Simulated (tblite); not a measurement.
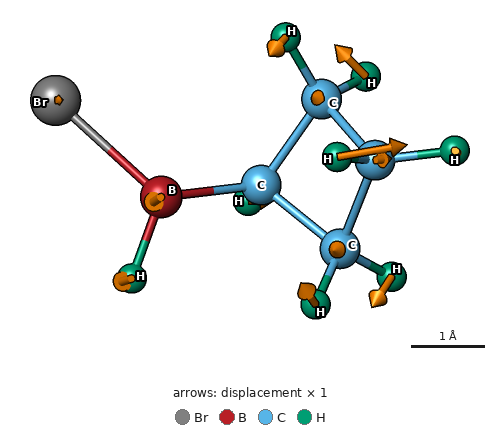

A relaxation of C$_{4}$H$_{8}$BBr. The starting structure is drawn; orange arrows show the displacements, at their true length. The two geometries are superimposed by the best rigid fit.

A ball-and-stick model, seen face on.

Theory: GFN2-xTB geometry optimisation, gas phase (tblite). 

Atoms of which element are displaced furthest, and by how much?

Hydrogen: up to 1.00 Å, against 0.62 Å for boron.

What happened in the run?

The largest move after the best rigid fit is that of an H atom, 1.00 Å. Largest moves by element: H 1.00 Å, B 0.62 Å, C 0.32 Å, Br 0.12 Å. Near-neighbour distances that change, for instance: B–Br 2.004 → 1.863 Å, C–C 1.480 → 1.548 Å, C–C 1.500 → 1.552 Å, B–C 1.600 → 1.568 Å. Bond angles that change, for instance: C–B–H 112.7° → 121.4°, C–C–H 117.6° → 109.5°, H–C–H 116.8° → 108.9°. Among other motions, torsion angles change about C–C by about 40°, C–C by about 35°, C–C by about 35°. The energy falls by 94.5 kJ/mol in 80 geometry steps. Cost: 0.72 s on 1 thread of Arm Neoverse N1, with other jobs on the host.
